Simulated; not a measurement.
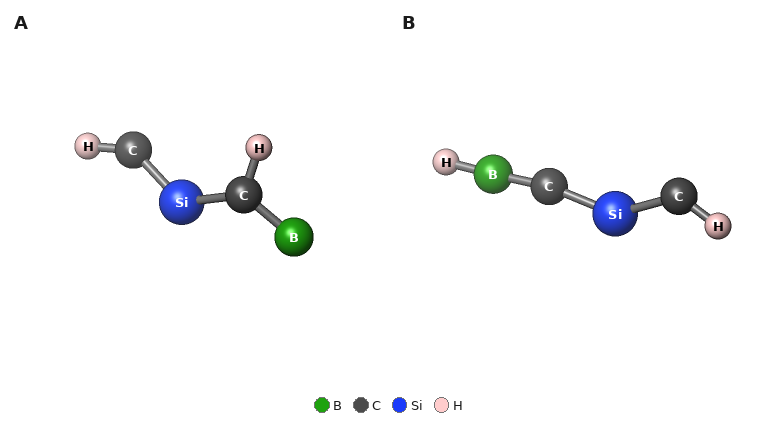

2 stationary structures of one formula. Charge +1, singlet. Geometries: PBE-D4/def2-SVP. Electronic energies: PBE-D4/def2-SVP, without zero-point energy. No frequency run is at hand to confirm each as a minimum.

Rank them by energy, lowest first.

Answer. B is lowest; A lies 1.291 eV above it.

Cost: of two timed runs behind this (inputs of 6 atoms), the shorter needed 11 s of wall time and the longer 25 s, on 2 threads of Arm Neoverse V1. The hosts were shared with other jobs. The program was a development build.
